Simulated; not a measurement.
**BH$_{12}$NSi$_{4}$ (SMILES BN([SiH2][SiH3])[SiH2][SiH3]): density, localisation and related maps**

```xyz
18

B     0.2959   -0.0654   -1.6767
N    -0.4154   -0.1650   -0.4641
Si   -0.8348   -1.7903    0.1372
Si    1.0613   -2.7317    1.1459
Si   -0.8402    1.2582    0.5126
Si    0.1016    3.2163   -0.3656
H     0.5817   -1.0723   -2.2913
H     0.6271    1.0172   -2.1127
H    -1.9272   -1.6250    1.1473
H    -1.3409   -2.6315   -0.9870
H     1.5278   -1.8349    2.2484
H     2.1552   -2.8577    0.1342
H     0.7597   -4.0824    1.7128
H    -0.3495    1.0319    1.9102
H    -2.3304    1.3770    0.5935
H     1.5883    3.0990   -0.4521
H    -0.4579    3.5355   -1.7130
H    -0.2401    4.3325    0.5722
```

Geometry: PBE0-D4/def2-SVP.

These are results of isolated molecule in a Gaussian basis; Kohn-Sham density functional theory, functional PBE0, not measurements.

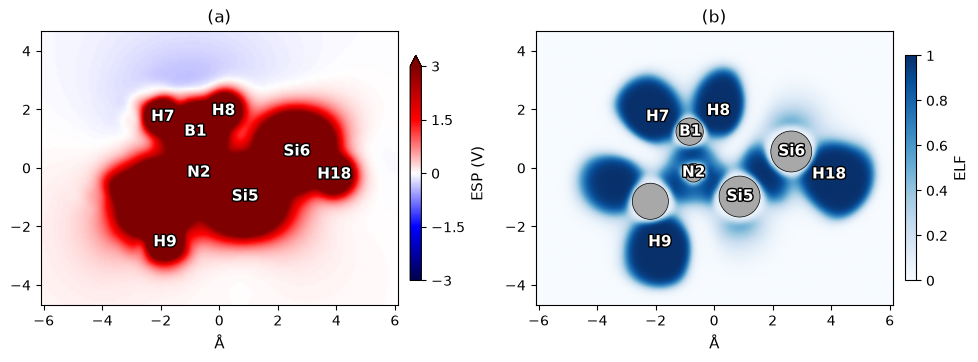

Figure 1. (a) electrostatic potential; (b) electron localisation function on the plane of atoms Si5, Si6 and H18. Grey discs cover the atomic cores in the ELF map.

Interpret the plot.

The plane passes through B, N, Si and H nuclei. B–N (1.41 Å): the ELF peaks at about 0.95 between the atoms; a polar covalent bond. Si–N (1.78 Å): the ELF peaks at about 0.90 between the atoms: a polar covalent bond. Si–Si (2.34 Å): the ELF peaks at about 1 between the atoms, as expected for a covalent bond. B–H (1.21 Å): the ELF climbs to about 1 towards the hydrogen, as it does in any bond to H (a covalent bond by its length). Si–H (1.50 Å): the ELF climbs to about 1 towards the hydrogen. In this plane, outside the dense part of the molecule, the potential is most negative (−0.4 V) near H7.

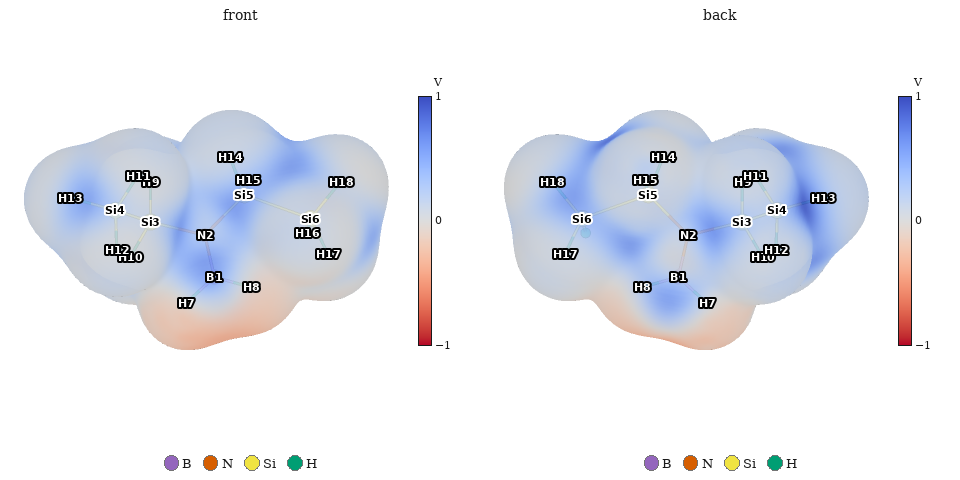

Figure 2. The molecular electrostatic potential painted on the density surface at 0.001 e/bohr³, seen from the front and from behind; the colour scale runs from red (negative) to blue (positive).

Which sites attract a positive test charge, and which a negative one?

A positive charge is drawn to the negative regions and a negative charge to the positive ones. The most negative region (about −0.3 V) lies over H7 and H8, the most positive (about +0.8 V) over Si3 and Si5.

How polar is the molecule by this calculation?

Its dipole moment is 0.74 D.

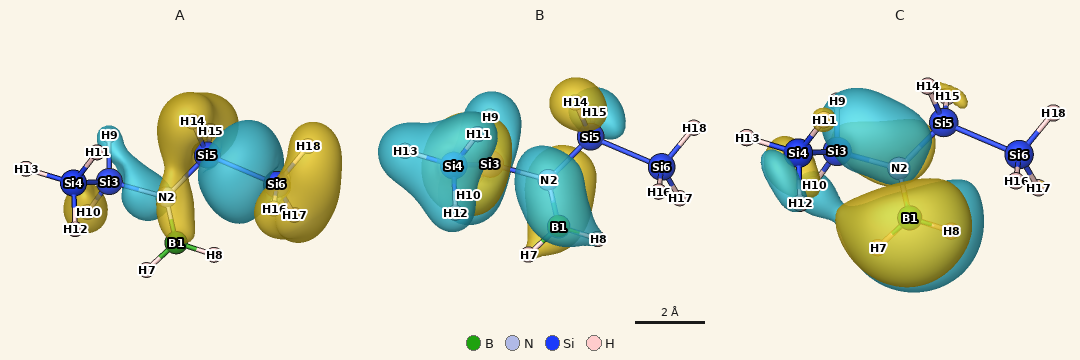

Figure 3. Three frontier orbitals at ±0.06 Å⁻³ᐟ² (yellow and cyan are the two phases), in no order.

Order the three orbitals by energy and name them.

A is the HOMO−1 (−8.34 eV). By Hirshfeld shares it lies mainly on Si6 (about 35 %), Si5 (about 30 %) and H15 (about 5 %). B is the HOMO (−7.87 eV). It lies mainly on Si4 (about 25 %), Si3 (about 20 %), N2 (about 20 %) and B1 (about 5 %). C is the LUMO (−0.69 eV). It lies mainly on B1 (about 50 %), N2 (about 10 %), Si3 (about 10 %), H7 (about 5 %) and H8 (about 5 %).

What is the HOMO–LUMO gap?

7.18 eV between the orbital energies.

The run behind this (18 atoms in its input) took 14 s on 2 threads of Arm Neoverse V2. The command was `dft run input.yaml --threads 2 --pin off --max-ram 6090MiB --events-out events.jsonl --progress --plain --runs-dir runs`. The host was shared, so the time is rough. The program was a development build.
